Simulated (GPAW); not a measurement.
GaS (GaSe-type monolayer), treated twice.

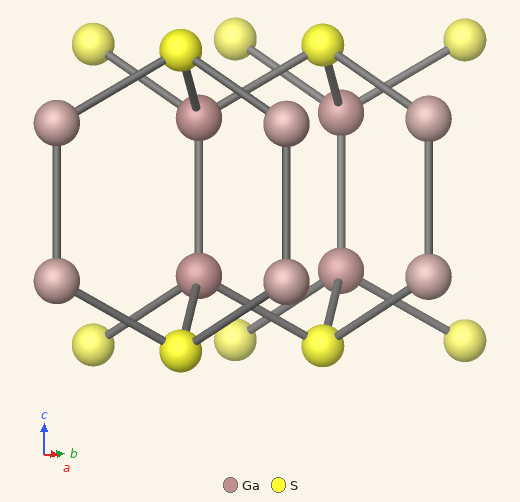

The structure (gallium pink, sulfur yellow). 1×2×1 cells are drawn. Some periodic images of atoms are drawn too.

The cell holds 4 atoms: 2 Ga and 2 S. Cell: a = 3.550 Å, b = 3.550 Å, c = 15.300 Å, α = 90.0°, β = 90.0°, γ = 120.0°. Vacuum lies along c.

```
Ga S
1.0
     3.54969    0.00000    0.00000
    -1.77484    3.07412    0.00000
     0.00000    0.00000   15.30000
Ga S
2 2
Direct
  0.33333 0.66667 0.57908
  0.33333 0.66667 0.42092
  0.66667 0.33333 0.65060
  0.66667 0.33333 0.34940
```

The structure was relaxed with LDA. The runs that relaxed it are not among those shown.

The first (GPAW, one-shot HSE06 on LDA, PAW, 9×9×1 mesh, static) moved the gap on the mesh from 2.49 eV to 3.42 eV.

What gap does the second give (GPAW, G0W0 on LDA, extrapolated in the cutoff, PAW, 9×9×1 mesh, screening to 80 eV, full frequency, Hilbert transform)?

4.14 eV, that is +0.72 eV from the first. The hybrid holds a fixed share of exchange, while G0W0 computes the screening of this system.

These stock PAW sets were not made for GW; the filled d or f shell of Ga lies in the frozen core, which bears on start and correction.

In the G0W0, extrapolated in the cutoff run levels were corrected at 3 k points alone, so a gap called «on the mesh» is the least over those, and an edge elsewhere would be missed.

Measured cost of this study's runs, whether or not they are used above (GPAW, GaS, 4 atoms, cutoff 450 eV), all on 8 MPI ranks of Arm Neoverse V1, shared host:

| run | level | k-mesh | bands | screening cutoff | frequencies | wall time |
| --- | --- | --- | --- | --- | --- | --- |
| SCF | LDA | 12×12×1 | – | – | – | 6.5 s |
| states at fixed density | LDA | 9×9×1 | 281 | – | – | 92 s |
| hybrid levels | HSE06 on LDA | 9×9×1 | – | – | – | 4 s |
| G0W0 | LDA | 9×9×1 | – | 80 eV | full frequency | 6.6 min |

Each time is that of one step. Some steps read the files of earlier runs, which need not all be listed here.

[Paths, hosts, dates, memory and timing lines, banners, echoed tables and standing remarks are left out of the program output.]

[Logs are printed without paths, hosts, clocks, repeated set-up lines and the standing remarks that a program may print on its own settings, such as how far it seeks lower states.]

[Runs of the session that timed out or met a known fault of the program may be left out.]

[Hosts, paths, dates, database ids (printed as entryN), source tags and the programs' standing remarks are cut or masked in the printed files.]
